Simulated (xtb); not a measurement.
# GeF2 (SMILES [F][Ge][F]): GFN1-xTB

What is the vertical ionisation energy of GeF2 at GFN1-xTB? 

The results are computed with xtb 6.7.1.

8 further runs of the same task are left out: 8 set aside as unsound or not needed.

## (1) The structure to begin with

GeF2: 3 atoms, total charge 0, spin state singlet. As SMILES, `[F][Ge][F]`. The shape comes from GFN2-xTB, which is rough for such elements, and wasn't checked as a minimum.

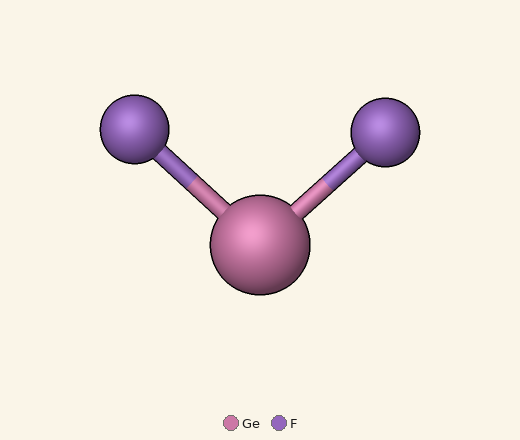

The structure, seen from a chosen angle (germanium pink, fluorine purple).

## (2) Energy and gradient at GFN1-xTB

.CHRG

```
0
```

.UHF

```
0
```

start.xyz

```xyz
3
start
Ge     0.00450000    -0.00792000    -0.81234000
F      1.32081000    -0.01875000     0.41514000
F     -1.32532000     0.02667000     0.39720000
```

Run with:

```bash
xtb start.xyz --gfn 1 --grad -P 1 | tee start.out
```

The log of the run:

```text
* xtb version 6.7.1
[...]
          :  # basis functions                  18          :
[...]
          :  # electrons                        18          :
[...]
          :  Hamiltonian                  GFN1-xTB          :
[...]
          :  net charge                          0          :
          :  unpaired electrons                  0          :
[...]
   *** convergence criteria satisfied after 9 iterations ***
[...]
         ::                     SUMMARY                     ::
         :::::::::::::::::::::::::::::::::::::::::::::::::::::
         :: total energy             -11.975605747128 Eh    ::
         :: gradient norm              0.020954838827 Eh/a0 ::
         :: HOMO-LUMO gap              3.163874854214 eV    ::
         ::.................................................::
         :: SCC energy               -11.979035152803 Eh    ::
         :: -> electrostatic           0.058935665375 Eh    ::
         :: repulsion energy           0.003802613463 Eh    ::
         :: dispersion energy         -0.000373207788 Eh    ::
         :: halogen bond corr.         0.000000000000 Eh    ::
         :: add. restraining           0.000000000000 Eh    ::
         :: total charge               0.000000000000 e     ::
         :::::::::::::::::::::::::::::::::::::::::::::::::::::
[...]
         9        2.0000           -0.4261222             -11.5954 (HOMO)
        10                         -0.3098519              -8.4315 (LUMO)
[...]
     #   Z sym  total        # sym  WBO       # sym  WBO       # sym  WBO
 ---------------------------------------------------------------------------
     1  32 Ge   2.213 --     3 F    1.107     2 F    1.106
     2   9 F    1.142 --     1 Ge   1.106
     3   9 F    1.142 --     1 Ge   1.107
 ---------------------------------------------------------------------------
[...]
          | TOTAL ENERGY              -11.975605747128 Eh   |
          | GRADIENT NORM               0.020954838827 Eh/α |
          | HOMO-LUMO GAP               3.163874854214 eV   |
           -------------------------------------------------
[...]
```

Standard error:

```text
normal termination of xtb
```

Wall time 0.021 s (1 thread of Intel Xeon 6975P-C (Granite Rapids), shared host).

## (3) The doublet cation at the same level

.CHRG

```
1
```

.UHF

```
1
```

start.xyz

```xyz
3
start
Ge     0.004500    -0.007920    -0.812340
F      1.320810    -0.018750     0.415140
F     -1.325320     0.026670     0.397200
```

Run with:

```bash
xtb start.xyz --json --gfn 1 --grad > start.out 2> xtb.err
```

The log of the run:

```text
* xtb version 6.7.1
[...]
          :  # basis functions                  18          :
[...]
          :  # electrons                        17          :
[...]
          :  Hamiltonian                  GFN1-xTB          :
[...]
          :  net charge                          1          :
          :  unpaired electrons                  1          :
[...]
   *** convergence criteria satisfied after 12 iterations ***
[...]
         ::                     SUMMARY                     ::
         :::::::::::::::::::::::::::::::::::::::::::::::::::::
         :: total energy             -11.376961311881 Eh    ::
         :: gradient norm              0.040575104900 Eh/a0 ::
         :: HOMO-LUMO gap              4.079508106115 eV    ::
         ::.................................................::
         :: SCC energy               -11.380390717556 Eh    ::
         :: -> electrostatic           0.149824249965 Eh    ::
         :: repulsion energy           0.003802613463 Eh    ::
         :: dispersion energy         -0.000373207788 Eh    ::
         :: halogen bond corr.         0.000000000000 Eh    ::
         :: add. restraining           0.000000000000 Eh    ::
         :: total charge               1.000000000000 e     ::
         :::::::::::::::::::::::::::::::::::::::::::::::::::::
[...]
         9        1.0000           -0.7737737             -21.0555 (HOMO)
        10                         -0.6238546             -16.9759 (LUMO)
[...]
     #   Z sym  total        # sym  WBO       # sym  WBO       # sym  WBO
 ---------------------------------------------------------------------------
     1  32 Ge   2.427 --     3 F    1.214     2 F    1.213
     2   9 F    1.414 --     1 Ge   1.213     3 F    0.201
     3   9 F    1.415 --     1 Ge   1.214     2 F    0.201
 ---------------------------------------------------------------------------
[...]
          | TOTAL ENERGY              -11.376961311881 Eh   |
          | GRADIENT NORM               0.040575104900 Eh/α |
          | HOMO-LUMO GAP               4.079508106115 eV   |
           -------------------------------------------------
[...]
```

Standard error:

```text
normal termination of xtb
```

Wall time 0.021 s (1 thread of Intel Xeon 6975P-C (Granite Rapids), shared host).

## (4) Results

Level: GFN1-xTB.

| quantity | value |
| --- | --- |
| singlet GeF2: total energy | -11.97561 Eh |
| singlet GeF2: dipole moment | 3.08 D |
| singlet GeF2: HOMO energy | -11.60 eV |
| singlet GeF2: LUMO energy | -8.43 eV |
| singlet GeF2: HOMO–LUMO gap | 3.16 eV |
| singlet GeF2: dispersion energy | -0.98 kJ/mol |
| singlet GeF2: largest force on an atom | 0.693 eV/Å |
| doublet cation: total energy | -11.37696 Eh |
| doublet cation: HOMO energy (partly filled) | -21.06 eV |
| doublet cation: LUMO energy | -16.98 eV |
| doublet cation: dispersion energy | -0.98 kJ/mol |
| doublet cation: largest force on an atom | 1.607 eV/Å |
| vertical ionisation energy (to the doublet cation) | 16.290 eV |

**Reading.** Removing an electron at fixed nuclei costs 16.29 eV (376 kcal/mol). The largest force (singlet GeF2) is 0.69 eV/Å: the shape isn't a stationary point for this species at this level. No empirical shift is applied, and without it xTB methods put this difference several eV too high.
